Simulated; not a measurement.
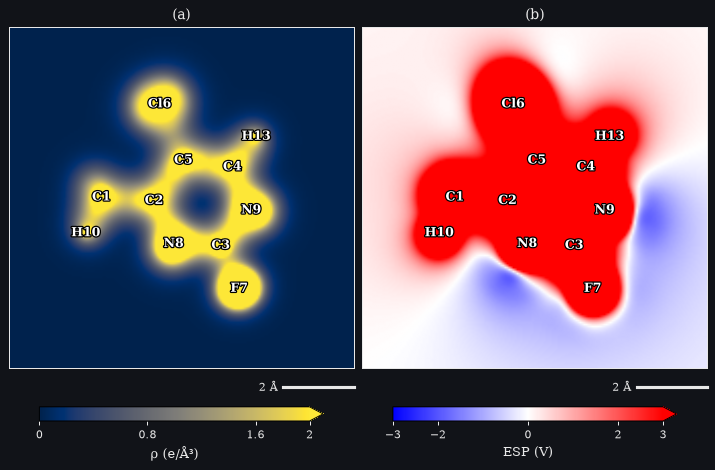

The picture shows: C5H4ClFN2 (SMILES Cc1nc(F)ncc1Cl). (a) electron density; (b) electrostatic potential on the plane of atoms N9, C4 and H13.

Geometry: PBE-D3(BJ)/def2-SVP.

The calculation used isolated molecule in a Gaussian basis; Kohn-Sham density functional theory, functional PBE0.

```xyz
13

C    -0.8383    0.4283    1.1910
C     0.0275   -0.7885    1.0796
C     1.7008   -2.0997    1.9045
C     0.7625   -2.8188   -0.0112
C    -0.0935   -1.7074    0.0072
Cl   -1.2654   -1.4727   -1.2532
F     2.6028   -2.2904    2.8647
N     0.9498   -1.0115    2.0335
N     1.6743   -3.0226    0.9487
H    -0.5646    0.9953    2.0978
H    -1.9099    0.1440    1.2356
H    -0.7250    1.0738    0.2957
H     0.6998   -3.5571   -0.8293
```

### What does the map show?

Atoms in the plane: C, Cl, F, N and H.
C–N (1.33 Å): ρ is about 2.5 e/Å³ halfway.
C–F (1.33 Å): ρ at the midpoint is about 2.4 e/Å³.
C–C (1.40 Å): ρ at the midpoint is about 2.1 e/Å³.
C–Cl (1.74 Å): ρ at the midpoint is about 1.4 e/Å³.
C–H (1.10 Å): ρ is about 2 e/Å³ halfway.
Outside the dense part of the molecule the potential is most negative (−1.9 V) near N8.

Timing: the run behind this (13 atoms in its input) took 7.8 s on 4 threads of Arm Neoverse V1. Command: `dft run input.yaml --threads 4 --pin off --max-ram 7830MiB --events-out events.jsonl --progress --plain --runs-dir runs`. The host was shared with other jobs. The program was a development build.
